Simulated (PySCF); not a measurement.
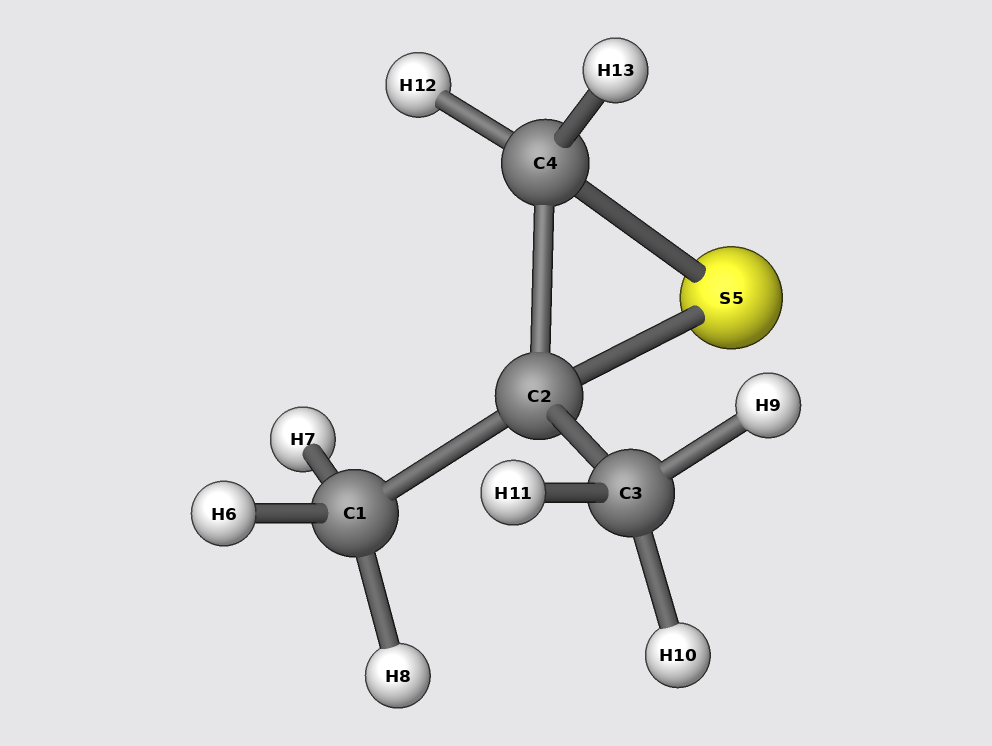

The questions are on ESP-fitted charges. Computed geometry: GFN2-xTB optimisation. No frequency run is at hand to confirm it as a minimum. Method: PBE0/pcSseg-1, gas phase (PySCF 2.14.0).

Question: Which atom carries the highest charge (most positive or least negative)?

Answer: C2 (0.40 e).

Question: And the lowest?

Answer: C1, C3 (−0.55 to −0.54 e).

List the ESP-fitted charges.

```tsv
atom	value (e)
C1	−0.55
C2	0.40
C3	−0.54
C4	−0.34
S5	−0.21
H6	0.16
H7	0.13
H8	0.17
H9	0.13
H10	0.17
H11	0.15
H12	0.17
H13	0.17
```

The PBE0/pcSseg-1 NMR shielding run behind this (13 atoms in its input) took 11 s of wall time on one thread (processor not recorded).
